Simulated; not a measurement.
C₂H₄F₂: nudged elastic band

C₂H₄F₂, SMILES CC(F)F, computed with HF/3-21G, RHF.

The starting geometry was optimised with HF/3-21G. Figures and captions count atoms from 1; the log counts them from 0 in places.

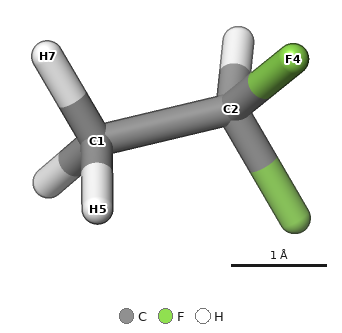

Figure 1. The starting structure (stick view, seen at a tilt; atoms are numbered from 1 in the order of the input). Bond lengths as drawn: C–C 1.50 Å, C–F 1.38 Å and C–H 1.07 to 1.08 Å.

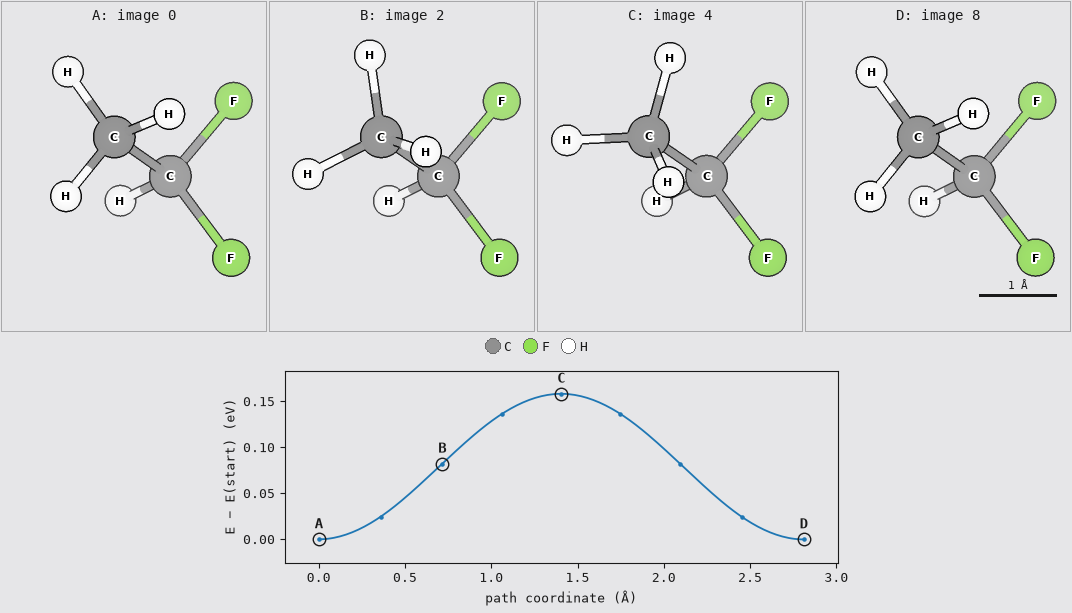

Figure 2. Images of the last band (counted from 0; ball-and-stick, seen at a tilt) above the energy along the path; the line is a cubic interpolation that uses the forces. The highest image is number 4, 0.158 eV above the start and 0.158 eV above the end (the climbing image); start and end have the same energy. The path is 2.81 Å long. The band converged in 15 iterations.

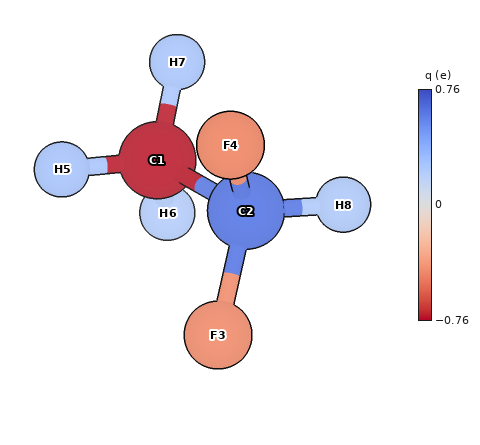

Figure 3. Mulliken charges, as the colour of each atom (ball-and-stick view, seen at a tilt; atoms are numbered from 1 in the order of the input). By element: C −0.72 to +0.58, F −0.41 and H +0.22 to +0.26 e.

The input and output of the run follow.

## The input
```yaml
crystal:
  periodic: [false, false, false]
  atoms:
    - {symbol: C, position_ang: [-0.002758, 0.776558, 0.025541]}
    - {symbol: C, position_ang: [-0.059759, -0.723611, -0.005574]}
    - {symbol: F, position_ang: [0.936667, -1.240975, 0.794284]}
    - {symbol: F, position_ang: [0.167342, -1.168485, -1.290419]}
    - {symbol: H, position_ang: [0.968725, 1.100465, -0.321435]}
    - {symbol: H, position_ang: [-0.154032, 1.131066, 1.034883]}
    - {symbol: H, position_ang: [-0.764450, 1.188551, -0.620538]}
    - {symbol: H, position_ang: [-0.999634, -1.120769, 0.327458]}
basis:
  gaussian: {orbitals: 3-21G.json}
total_charge: 0
hamiltonian: {xc: hf}
neb:
  images: 7
  max_iterations: 60
  optimiser: lbfgs
  final_atoms:
    - {symbol: C, position_ang: [-0.003916, 0.776537, 0.026778]}
    - {symbol: C, position_ang: [-0.059465, -0.723685, -0.006007]}
    - {symbol: F, position_ang: [0.937255, -1.240940, 0.793586]}
    - {symbol: F, position_ang: [0.168407, -1.167135, -1.291234]}
    - {symbol: H, position_ang: [-0.155421, 1.129760, 1.036539]}
    - {symbol: H, position_ang: [-0.766120, 1.188516, -0.618674]}
    - {symbol: H, position_ang: [0.967181, 1.101813, -0.319911]}
    - {symbol: H, position_ang: [-0.999006, -1.122016, 0.326401]}
```

Run as:
```bash
dft run molecule.yaml --threads 1 --pin off --max-ram 2610MiB --events-out events.jsonl --progress --plain --runs-dir runs
```

## Log
```
Functional definition: HF
  name "HF"
  exchange = exact_x
  correlation = 0
553 factors; integrals over basis functions are off by at most 6.9e-4 eV
mean field evaluation 1: about -7492.8217 eV, gradient 3.1e1 eV
mean field evaluation 2: about -7493.0175 eV, gradient 3.1e1 eV
mean field evaluation 4: about -7495.1763 eV, gradient 2.4e0 eV
mean field evaluation 8: about -7495.2018 eV, gradient 1.2e-4 eV
mean field -7495.20184527 eV, -275.4435873832 hartree, gradient 2.7e-5 eV, S^2 0.000000; 0 other end points of the search recorded, 0 dependent functions left out
the calculation of the forces begins
reference -7495.20184527 eV, -275.4435873832 hartree; 17, 17 occupied and 27, 27 virtual orbitals, 553 factors
553 factors; integrals over basis functions are off by at most 8.4e-4 eV
mean field evaluation 16: about -7495.1960 eV, gradient 6.3e-1 eV
mean field -7495.20197067 eV, -275.4435919918 hartree, gradient 2.7e-5 eV, S^2 0.000000; 0 other end points of the search recorded, 0 dependent functions left out
[... from here on the field's lines of each further geometry are left out, up to the last ...]
NEB iter   1: max|band force component| = 1.336e1 eV/Å  barrier→ = 4.2467 eV  barrier← = 4.2469 eV  Δτ_max = 0.2000 Å  (281 SCF iters)
NEB iter   2: max|band force component| = 2.007e1 eV/Å  barrier→ = 2.2317 eV  barrier← = 2.2318 eV  Δτ_max = 0.2000 Å  (245 SCF iters)
NEB iter   3: max|band force component| = 4.664e0 eV/Å  barrier→ = 0.4774 eV  barrier← = 0.4775 eV  Δτ_max = 0.0333 Å  (247 SCF iters)
NEB iter   4: max|band force component| = 2.310e0 eV/Å  barrier→ = 0.2576 eV  barrier← = 0.2577 eV  Δτ_max = 0.0399 Å  (234 SCF iters)
NEB iter   5: max|band force component| = 7.058e-1 eV/Å  barrier→ = 0.1844 eV  barrier← = 0.1846 eV  Δτ_max = 0.0113 Å  (235 SCF iters)
NEB iter   6: max|band force component| = 4.375e-1 eV/Å  barrier→ = 0.1716 eV  barrier← = 0.1718 eV  CI = image 4  Δτ_max = 0.0074 Å  (242 SCF iters)
NEB iter   7: max|band force component| = 2.113e-1 eV/Å  barrier→ = 0.1657 eV  barrier← = 0.1658 eV  CI = image 4  Δτ_max = 0.0043 Å  (239 SCF iters)
NEB iter   8: max|band force component| = 2.723e-1 eV/Å  barrier→ = 0.1635 eV  barrier← = 0.1636 eV  CI = image 4  Δτ_max = 0.0042 Å  (236 SCF iters)
NEB iter   9: max|band force component| = 1.307e-1 eV/Å  barrier→ = 0.1619 eV  barrier← = 0.1620 eV  CI = image 4  Δτ_max = 0.0052 Å  (238 SCF iters)
NEB iter  10: max|band force component| = 1.715e-1 eV/Å  barrier→ = 0.1604 eV  barrier← = 0.1605 eV  CI = image 4  Δτ_max = 0.0028 Å  (241 SCF iters)
NEB iter  11: max|band force component| = 7.710e-2 eV/Å  barrier→ = 0.1596 eV  barrier← = 0.1597 eV  CI = image 4  Δτ_max = 0.0020 Å  (237 SCF iters)
NEB iter  12: max|band force component| = 1.259e-1 eV/Å  barrier→ = 0.1592 eV  barrier← = 0.1593 eV  CI = image 4  Δτ_max = 0.0019 Å  (235 SCF iters)
NEB iter  13: max|band force component| = 6.182e-2 eV/Å  barrier→ = 0.1588 eV  barrier← = 0.1589 eV  CI = image 4  Δτ_max = 0.0024 Å  (237 SCF iters)
NEB iter  14: max|band force component| = 9.801e-2 eV/Å  barrier→ = 0.1585 eV  barrier← = 0.1586 eV  CI = image 4  Δτ_max = 0.0015 Å  (236 SCF iters)
the calculation of the forces begins
reference -7495.15058467 eV, -275.4417035913 hartree; 17, 17 occupied and 27, 27 virtual orbitals, 553 factors
these checks for a lower state are left out or cut short: stability, starts, cluster_reference, orbital_swaps, neighbouring_geometries, increment
553 factors; integrals over basis functions are off by at most 8.0e-4 eV
mean field evaluation 1376: about -7495.1955 eV, gradient 8.7e-4 eV
mean field -7495.19547409 eV, -275.4433532468 hartree, gradient 3.4e-6 eV, S^2 0.000000; 0 other end points of the search recorded, 0 dependent functions left out
the calculation of the forces begins
reference -7495.19547409 eV, -275.4433532468 hartree; 17, 17 occupied and 27, 27 virtual orbitals, 553 factors
NEB iter  15: max|band force component| = 3.876e-2 eV/Å  barrier→ = 0.1583 eV  barrier← = 0.1584 eV  CI = image 4  Δτ_max = 0.0000 Å  (1365 SCF iters)
Total energy: -7495.04358234 eV, -275.4377713280 hartree
Atom 0 at     0.019313     0.787737     0.054094 Å, force    -0.010049    -0.020767     0.010065 eV/Å
Atom 1 at    -0.051685    -0.731934     0.003634 Å, force     0.011051     0.033696    -0.010057 eV/Å
Atom 2 at     1.199057    -1.279725     0.195797 Å, force     0.007485     0.029235    -0.000390 eV/Å
Atom 3 at    -0.490807    -1.153330    -1.233683 Å, force     0.001705     0.029757    -0.005278 eV/Å
Atom 4 at     1.039312     1.092200     0.240017 Å, force     0.010618    -0.038743     0.001428 eV/Å
Atom 5 at    -0.613040     1.184022     0.836605 Å, force    -0.002797     0.000568     0.003273 eV/Å
Atom 6 at    -0.302109     1.192572    -0.894832 Å, force    -0.006438    -0.037550    -0.013076 eV/Å
Atom 7 at    -0.707940    -1.148744     0.742569 Å, force    -0.011575     0.003803     0.014036 eV/Å
Dipole moment:    -0.245449     0.391834     0.324807 e Å
this run last wrote the band of iteration 15 to runs//neb_band.json
```

## The last band as extended XYZ (Å, eV, eV/Å)
```
8
Properties=species:S:1:pos:R:3:forces:R:3 image=0 energy=-7495.20184
C    -0.0028    0.7766    0.0255    0.0026  -0.0037  -0.0012
C    -0.0598   -0.7236   -0.0056   -0.0021   0.0017   0.0007
F     0.9367   -1.2410    0.7943   -0.0021   0.0045  -0.0009
F     0.1673   -1.1685   -1.2904   -0.0008   0.0044   0.0024
H     0.9687    1.1005   -0.3214    0.0025   0.0007  -0.0009
H    -0.1540    1.1311    1.0349    0.0003  -0.0008  -0.0007
H    -0.7644    1.1886   -0.6205    0.0006  -0.0007   0.0004
H    -0.9996   -1.1208    0.3275   -0.0012  -0.0060   0.0002
8
Properties=species:S:1:pos:R:3:forces:R:3 image=1 energy=-7495.17713
C     0.0026    0.7785    0.0331   -0.0012  -0.0048   0.0019
C    -0.0586   -0.7253   -0.0022   -0.0019   0.0067   0.0016
F     1.0346   -1.2509    0.6530   -0.0230   0.0100   0.0433
F    -0.0077   -1.1661   -1.3072    0.0515   0.0247  -0.0054
H     1.0117    1.0998   -0.1848   -0.0053  -0.0197  -0.0578
H    -0.2793    1.1458    1.0097    0.0523  -0.0067   0.0218
H    -0.6666    1.1869   -0.7099   -0.0472  -0.0204   0.0303
H    -0.9445   -1.1259    0.4525   -0.0253   0.0102  -0.0356
8
Properties=species:S:1:pos:R:3:forces:R:3 image=2 energy=-7495.11961
C     0.0078    0.7827    0.0409   -0.0036  -0.0119   0.0043
C    -0.0563   -0.7281    0.0001    0.0010   0.0170  -0.0001
F     1.1102   -1.2635    0.5038   -0.0228   0.0149   0.0620
F    -0.1767   -1.1651   -1.3018    0.0695   0.0340  -0.0170
H     1.0380    1.0998   -0.0423    0.0041  -0.0281  -0.0786
H    -0.4011    1.1613    0.9672    0.0660  -0.0061   0.0388
H    -0.5548    1.1888   -0.7868   -0.0711  -0.0313   0.0323
H    -0.8751   -1.1331    0.5630   -0.0431   0.0116  -0.0417
8
Properties=species:S:1:pos:R:3:forces:R:3 image=3 energy=-7495.06516
C     0.0133    0.7865    0.0481   -0.0074  -0.0179   0.0082
C    -0.0539   -0.7307    0.0019    0.0075   0.0279  -0.0056
F     1.1645   -1.2742    0.3508   -0.0075   0.0205   0.0438
F    -0.3378   -1.1617   -1.2766    0.0466   0.0336  -0.0193
H     1.0470    1.0977    0.1005    0.0142  -0.0337  -0.0525
H    -0.5132    1.1746    0.9090    0.0401  -0.0023   0.0332
H    -0.4322    1.1918   -0.8487   -0.0546  -0.0355   0.0110
H    -0.7956   -1.1413    0.6592   -0.0390   0.0074  -0.0188
8
Properties=species:S:1:pos:R:3:forces:R:3 image=4 energy=-7495.04358
C     0.0193    0.7877    0.0541   -0.0100  -0.0208   0.0101
C    -0.0517   -0.7319    0.0036    0.0111   0.0337  -0.0101
F     1.1991   -1.2797    0.1958    0.0075   0.0292  -0.0004
F    -0.4908   -1.1533   -1.2337    0.0017   0.0298  -0.0053
H     1.0393    1.0922    0.2400    0.0106  -0.0387   0.0014
H    -0.6130    1.1840    0.8366   -0.0028   0.0006   0.0033
H    -0.3021    1.1926   -0.8948   -0.0064  -0.0376  -0.0131
H    -0.7079   -1.1487    0.7426   -0.0116   0.0038   0.0140
8
Properties=species:S:1:pos:R:3:forces:R:3 image=5 energy=-7495.06521
C     0.0261    0.7855    0.0589   -0.0084  -0.0178   0.0073
C    -0.0495   -0.7311    0.0056    0.0068   0.0279  -0.0062
F     1.2157   -1.2779    0.0376    0.0143   0.0359  -0.0466
F    -0.6371   -1.1394   -1.1732   -0.0401   0.0231   0.0163
H     1.0150    1.0836    0.3756   -0.0050  -0.0392   0.0530
H    -0.7012    1.1887    0.7500   -0.0394   0.0036  -0.0341
H    -0.1657    1.1884   -0.9255    0.0464  -0.0362  -0.0253
H    -0.6112   -1.1551    0.8152    0.0254   0.0026   0.0357
8
Properties=species:S:1:pos:R:3:forces:R:3 image=6 energy=-7495.11969
C     0.0337    0.7807    0.0628   -0.0047  -0.0119   0.0034
C    -0.0471   -0.7288    0.0078    0.0014   0.0169   0.0003
F     1.2141   -1.2691   -0.1253    0.0084   0.0385  -0.0687
F    -0.7778   -1.1223   -1.0933   -0.0559   0.0175   0.0340
H     0.9737    1.0745    0.5063   -0.0230  -0.0349   0.0731
H    -0.7777    1.1895    0.6486   -0.0494   0.0025  -0.0589
H    -0.0238    1.1792   -0.9405    0.0742  -0.0335  -0.0194
H    -0.5030   -1.1610    0.8778    0.0490   0.0047   0.0362
8
Properties=species:S:1:pos:R:3:forces:R:3 image=7 energy=-7495.17724
C     0.0418    0.7755    0.0663   -0.0021  -0.0047   0.0011
C    -0.0443   -0.7264    0.0100   -0.0006   0.0066   0.0026
F     1.1920   -1.2558   -0.2924   -0.0008   0.0286  -0.0497
F    -0.9111   -1.1054   -0.9929   -0.0379   0.0112   0.0306
H     0.9160    1.0685    0.6290   -0.0239  -0.0221   0.0501
H    -0.8405    1.1878    0.5349   -0.0305  -0.0005  -0.0483
H     0.1206    1.1665   -0.9387    0.0560  -0.0244  -0.0060
H    -0.3825   -1.1679    0.9279    0.0399   0.0053   0.0196
8
Properties=species:S:1:pos:R:3:forces:R:3 image=8 energy=-7495.20197
C     0.0495    0.7727    0.0698    0.0001  -0.0045  -0.0028
C    -0.0402   -0.7251    0.0110    0.0007   0.0020   0.0002
F     1.1475   -1.2413   -0.4617   -0.0021   0.0048   0.0018
F    -1.0329   -1.0948   -0.8712    0.0025   0.0057   0.0034
H     0.8438    1.0691    0.7396   -0.0006  -0.0013  -0.0007
H    -0.8874    1.1855    0.4147   -0.0001  -0.0005  -0.0007
H     0.2609    1.1531   -0.9200    0.0005   0.0010  -0.0034
H    -0.2491   -1.1765    0.9620   -0.0011  -0.0072   0.0023
```

## Results in brief

- outcome: converged
- highest image above the start: 0.158 eV
- highest image above the end: 0.158 eV
- dipole moment (one image of the band): 2.71 D
- hardware: 1 thread of Arm Neoverse V1, 24 GiB of memory available, shared host
- wall time: 42 s
- peak memory: 0.097 GiB
